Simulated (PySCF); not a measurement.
## Electronic structure of C₅H₁₀FOP (SMILES CC(C)/C(F)=P\CO) in real space

```yaml
atoms:
  - { symbol: C, position_ang: [-0.6312, 0.3372, 1.7188] }
  - { symbol: C, position_ang: [-0.5965, 0.2685, 0.1885] }
  - { symbol: C, position_ang: [-1.9336, 0.7178, -0.4070] }
  - { symbol: C, position_ang: [-0.3055, -1.1378, -0.2321] }
  - { symbol: F, position_ang: [-1.2909, -2.0001, 0.1260] }
  - { symbol: P, position_ang: [0.9855, -1.8646, -1.0251] }
  - { symbol: C, position_ang: [2.1131, -0.3739, -1.3074] }
  - { symbol: O, position_ang: [2.5101, 0.2620, -0.1200] }
  - { symbol: H, position_ang: [0.3447, 0.0860, 2.1276] }
  - { symbol: H, position_ang: [-0.8939, 1.3425, 2.0381] }
  - { symbol: H, position_ang: [-1.3678, -0.3590, 2.1138] }
  - { symbol: H, position_ang: [0.2007, 0.9211, -0.1705] }
  - { symbol: H, position_ang: [-2.7406, 0.0798, -0.0539] }
  - { symbol: H, position_ang: [-2.1447, 1.7418, -0.1087] }
  - { symbol: H, position_ang: [-1.9051, 0.6705, -1.4939] }
  - { symbol: H, position_ang: [1.5912, 0.3740, -1.9092] }
  - { symbol: H, position_ang: [2.9805, -0.7258, -1.8803] }
  - { symbol: H, position_ang: [3.0753, -0.3337, 0.3837] }
```

Geometry: GFN2-xTB.

Theory: PBE0/pcSseg-1, SCF density, gas phase, non-relativistic (PySCF 2.14.0).

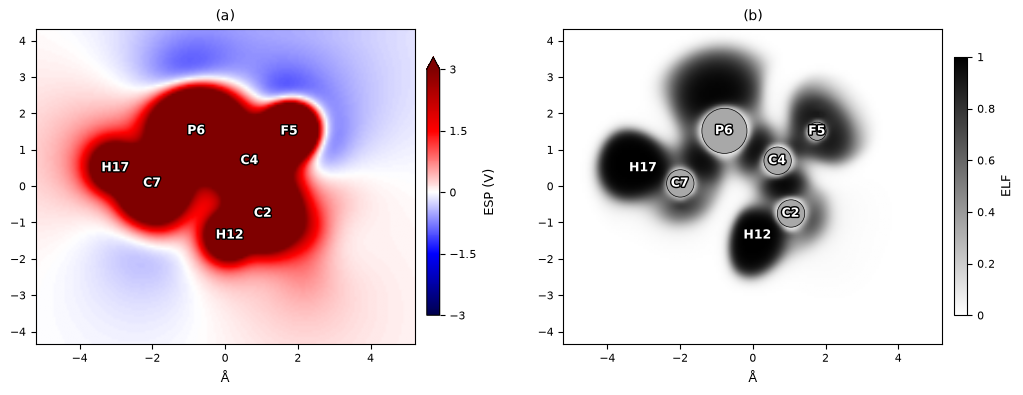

Figure 1. (a) molecular electrostatic potential; (b) ELF on the plane of atoms C4, C2 and H12. Grey discs cover the atomic cores in the ELF map.

Describe what can be read from this map.

Answer.
- The plane passes through C, F, P and H nuclei.
- C–F (1.36 Å): the ELF peaks at about 0.85 between the atoms: a shared but strongly polarised pair.
- C–C (1.50 Å): the ELF peaks at about 0.95 between the atoms, as expected for a covalent bond.
- C–P (1.68 Å): the ELF peaks at about 0.95 between the atoms; a covalent bond.
- C–P (1.89 Å): the ELF peaks at about 0.95 between the atoms (a covalent bond).
- C–H (1.09 Å): the ELF climbs to about 1 towards the hydrogen, as it does in any bond to H: a covalent bond by its length.
- The ELF also peaks beside F5 and P6, away from the bonds: lone-pair regions.
- In this plane, outside the dense part of the molecule, the potential is most negative (−1.0 V) near F5.

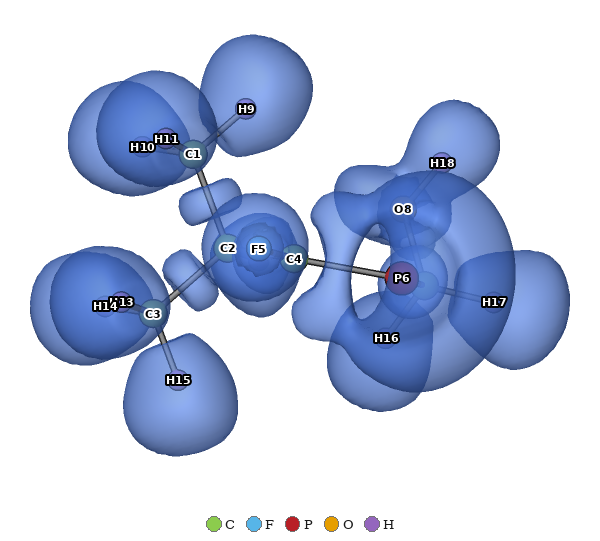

Figure 2. Isosurface of the electron localisation function at 0.75 (blue), seen at a tilt. Core shells and regions of very low density are left out.

Identify the bonds, lone pairs and shells in this picture.

Answer. The ELF exceeds this value in three regions between bonded C–C atoms (shared pairs), one region between bonded C–P atoms (shared pairs), nine regions around hydrogen nuclei, one region on F in which the atom's valence shell and bonds are merged, one region on P in which the atom's valence shell and bonds are merged and one joined region spread over several atoms (H, O), in which their bonds and any lone pairs are merged.


 C–O (1.40 Å): the ELF peaks at about 0.90 between the atoms; a shared but strongly polarised pair.

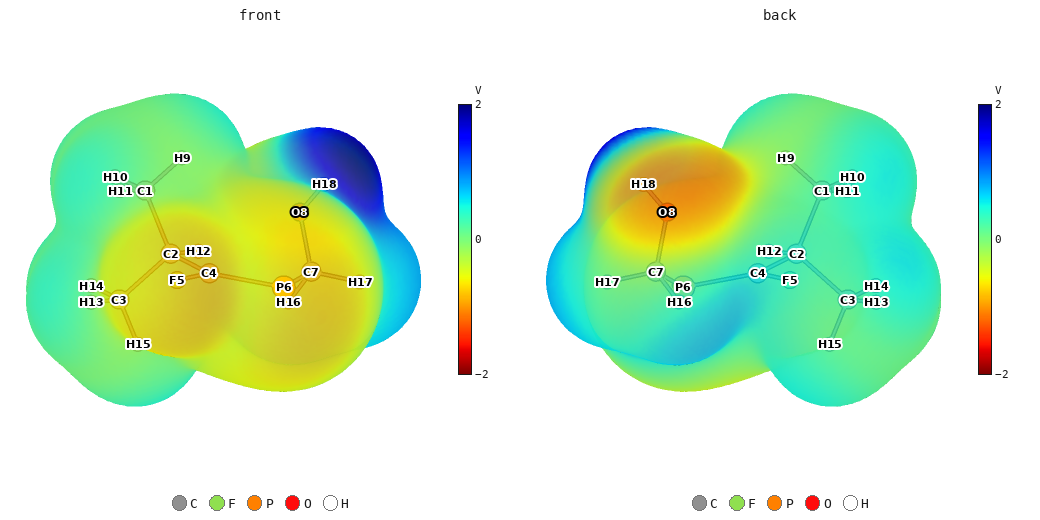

Figure 3. The electrostatic potential painted on the density surface at 0.001 e/bohr³, seen from the front and from behind; red is negative and blue positive.

Describe the electrostatic potential map.

Answer. The most negative region (about −1.1 V, or −25 kcal/mol for a unit charge) lies over O8, the most positive (about +1.9 V, or +44 kcal/mol for a unit charge) over H18. O8 is a likely acceptor of a hydrogen bond.

How polar is the molecule by this calculation?

Answer. Its dipole moment is 1.79 D.

Cost: the PBE0/pcSseg-1 NMR shielding run behind this (18 atoms in its input) took 1.8 min of wall time on one thread (processor not recorded).
